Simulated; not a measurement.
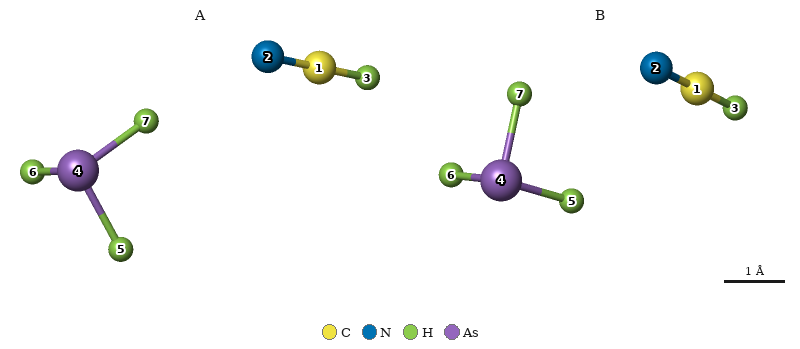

Two geometries of CH4AsN (coarse preliminary run), drawn at one scale. One is the start of a relaxation, the other its converged end. Style: ball-and-stick. Shown at a tilt.

Method: RKS PBE-D4/def2-SVP. Set-up: force threshold 0.03 eV/Å; at most 250 steps.

Question: Which geometry has the lower energy?

Answer: Structure A is the relaxed one. The atom that moves furthest after the best rigid fit is H5 (1.37 Å). Largest moves by element: H 1.37 Å, C 0.56 Å, As 0.47 Å, N 0.41 Å. Some distances before and after: As4–H7 1.483 → 1.538 Å, As4–H5 1.491 → 1.541 Å, As4–H6 1.498 → 1.541 Å, C1–H3 1.059 → 1.087 Å. Among the angles between lasting bonds that change: H6–As4–H7 89.5° → 91.6°. The energy falls by 4.55 kcal/mol in 27 accepted moves (29 points after the start). Largest force component: 2.5 eV/Å at the start, 0.0095 eV/Å at the end. The line search rejected the trial steps at points 11, 25 of the run. The forces were under the threshold at step 10, but the run went on from there. The run took 11 s on 4 threads of Intel Xeon 6975P-C (shared host).

Limits of the set-up: the start holds two separate molecules, 2.6 Å apart at their closest, whose relative position is a soft coordinate.
